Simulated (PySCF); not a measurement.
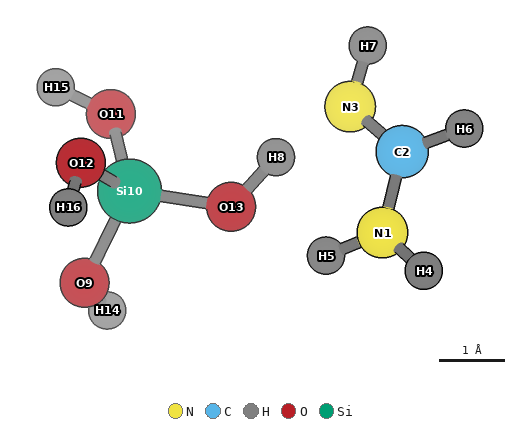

**Figure 1.** The structure as given in the input (ball-and-stick view, seen at a tilt; atoms are numbered from 1 in the order of the input).

**Run report: CH$_{8}$N$_{2}$O$_{4}$Si, NMR shielding calculation**

System: CH$_{8}$N$_{2}$O$_{4}$Si.
Method: GIAO PBE0/pcSseg-1 NMR shielding, non-relativistic, gas phase (PySCF 2.14.0).

The geometry comes from this level: GFN2-xTB, proton held. Figures and captions count atoms from 1; the log counts them from 0 in places.

Input
```
{"job": {"kind": "nmr", "xc": "PBE0", "basis": "pcSseg-1", "pop": false, "iso": false}, "charge": 0, "multiplicity": 1, "parts": [{"atoms": "0-7", "charge": 1, "multiplicity": 1}, {"atoms": "8-15", "charge": -1, "multiplicity": 1}]}
N      1.180420    -0.050150    -0.254300
C     -0.089090     0.047360     0.149440
N     -1.038310    -0.315690    -0.619080
H      1.943240     0.286390     0.302130
H      1.324200    -0.387080    -1.200050
H     -0.225640     0.440910     1.163010
H     -1.978520    -0.235620    -0.261180
H     -0.513840    -0.749250    -1.888280
O      0.883700    -2.041640    -4.965390
Si    -0.206750    -2.153640    -3.743640
O     -1.752170    -2.032770    -4.253880
O     -0.036680    -3.678020    -3.174060
O      0.104910    -0.980160    -2.702100
H      0.953020    -1.193960    -5.393100
H     -2.135610    -2.805470    -4.658030
H      0.850380    -4.018220    -3.119830
```

The first line tells a small driver script what to run in PySCF; the rest is the geometry in Å.

Run on 1 CPU thread, shared host.

Launched with:
```bash
OMP_NUM_THREADS=1 python <driver script> task.json out
```

The program's output
```
coarse grid: 14144 points
cycle   1  E = -741.9561942689  dE =  1.311e+00  |g| = 1.344e+00  |ddm| = 3.588e+00
cycle   2  E = -741.6890699268  dE =  2.671e-01  |g| = 1.818e+00  |ddm| = 1.901e+00
cycle   3  E = -742.2686397092  dE = -5.796e-01  |g| = 1.401e-01  |ddm| = 1.206e+00
cycle   4  E = -742.2714944157  dE = -2.855e-03  |g| = 7.728e-02  |ddm| = 1.362e-01
cycle   5  E = -742.2726410169  dE = -1.147e-03  |g| = 1.611e-02  |ddm| = 5.571e-02
cycle   6  E = -742.2726872224  dE = -4.621e-05  |g| = 6.608e-03  |ddm| = 1.437e-02
cycle   7  E = -742.2726949241  dE = -7.702e-06  |g| = 1.410e-03  |ddm| = 4.524e-03
final grid: 132928 points
cycle   8  E = -742.3521972606  dE = -3.446e-05  |g| = 1.217e-02  |ddm| = 2.086e-02
cycle   9  E = -742.3521714500  dE =  2.581e-05  |g| = 1.722e-02  |ddm| = 1.657e-02
cycle  10  E = -742.3522223162  dE = -5.087e-05  |g| = 1.552e-03  |ddm| = 1.006e-02
cycle  11  E = -742.3522227642  dE = -4.480e-07  |g| = 3.405e-04  |ddm| = 1.088e-03
cycle  12  E = -742.3522227820  dE = -1.778e-08  |g| = 1.682e-04  |ddm| = 3.195e-04
cycle  13  E = -742.3522227879  dE = -5.887e-09  |g| = 3.556e-05  |ddm| = 1.345e-04
cycle  14  E = -742.3522227881  dE = -2.003e-10  |g| = 1.374e-05  |ddm| = 2.888e-05
```

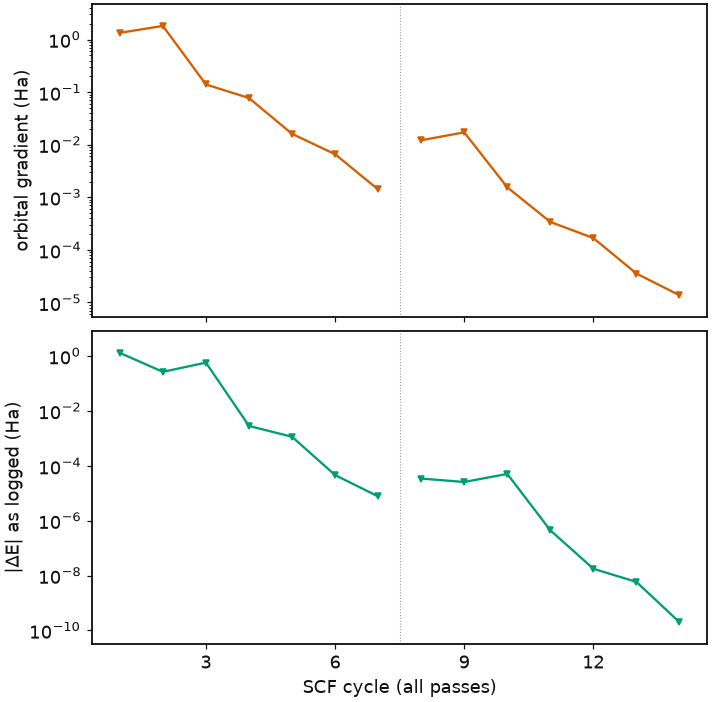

**Figure 2.** Convergence of the self-consistent field: orbital gradient and size of the energy change against the SCF cycle. The dotted line marks the change from a coarse to the final integration grid. The first 7 cycles use a coarse grid, the final grid takes over at cycle 8, and the field converges after 14 cycles in all.

```
converged SCF energy = -742.3522227881

GIAO shielding tensors (ppm)
atom      isotropic    diamagn.    paramagn.     s11        s22        s33       span
  0 N      161.124     324.273    -163.148     76.880    186.230    220.263    143.382
  1 C       28.534     250.917    -222.383    -71.055     27.803    128.856    199.911
  2 N       62.018     326.160    -264.141   -125.899     93.173    218.781    344.680
  3 H       27.526      32.859      -5.333     23.111     25.105     34.363     11.252
  4 H       24.223      33.502      -9.278     15.126     22.798     34.746     19.620
  5 H       24.070      31.060      -6.989     21.201     24.027     26.983      5.782
  6 H       24.990      34.035      -9.045     23.878     25.117     25.976      2.099
  7 H       15.927      27.700     -11.773     -2.045      5.488     44.338     46.384
  8 O      290.424     385.669     -95.245    263.170    276.999    331.103     67.932
  9 Si     423.412     881.139    -457.727    406.003    416.030    448.204     42.201
 10 O      293.482     385.762     -92.280    271.551    275.016    333.879     62.328
 11 O      294.679     388.102     -93.423    272.682    277.289    334.066     61.384
 12 O      237.890     406.012    -168.123    169.288    226.914    317.467    148.180
 13 H       30.326      31.245      -0.918     22.487     24.749     43.743     21.256
 14 H       30.138      25.757       4.381     21.917     24.478     44.018     22.101
 15 H       30.311      31.403      -1.092     22.601     24.493     43.839     21.238
```

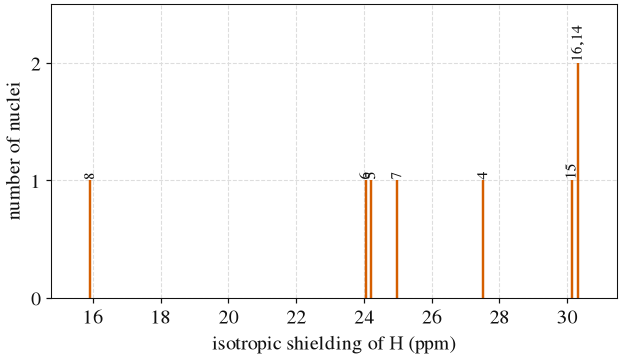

**Figure 3.** Isotropic shieldings of the hydrogen nuclei in this fixed geometry, labelled by atom number; shielding grows to the right, so chemical shift grows to the left. The least shielded is H8 (15.9 ppm), the most shielded H14 (30.3 ppm).

Key numbers

| quantity | value |
| --- | --- |
| outcome | converged |
| total energy | −742.352223 hartree |
| HOMO | −7.50 eV |
| LUMO | 0.39 eV |
| dipole moment | 4.80 D |
| isotropic shielding, N | 62.0 to 161.1 ppm |
| isotropic shielding, C | 28.5 ppm |
| isotropic shielding, H | 15.9 to 30.3 ppm |
| isotropic shielding, O | 237.9 to 294.7 ppm |
| isotropic shielding, Si | 423.4 ppm |
| wall time | 42 s |
| peak memory | 0.86 GiB |

Hardware: one thread of Intel Xeon Platinum 8259CL. The machine was shared with other jobs.
